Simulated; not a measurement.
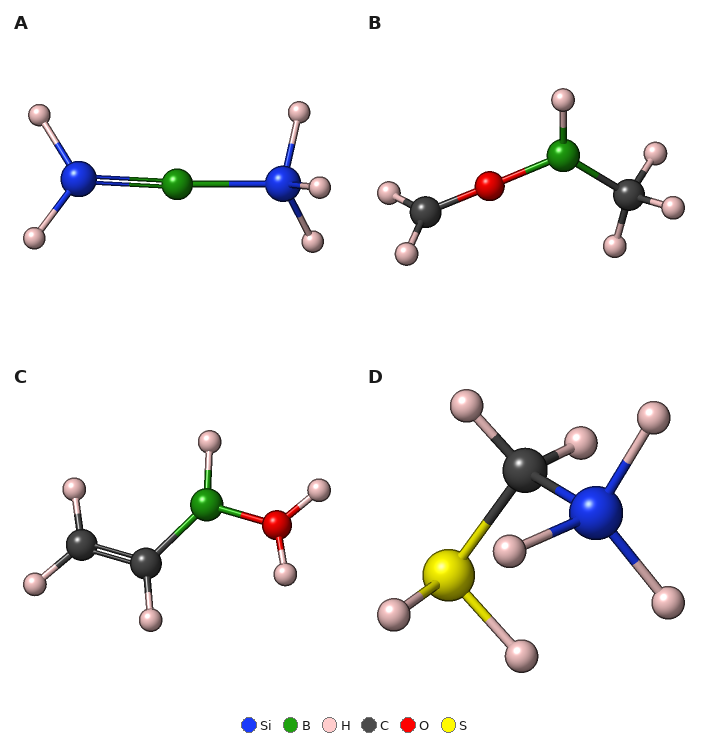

The picture comes from a calculation with the program.

Match each picture to its SMILES.
(1) [SiH3]C[SH2+]
(2) [SiH2]=B[SiH3]
(3) C=CB[OH2+]
(4) [CH2+]OBC

A is (2), B is (4), C is (3), D is (1).

Timing: 4 timed runs behind this (inputs of 8 to 10 atoms) needed 18 to 75 s of wall time each, on 2 threads of Arm Neoverse V2 or Intel Xeon at 2.5 GHz. The hosts were shared with other jobs. The program was a development build.
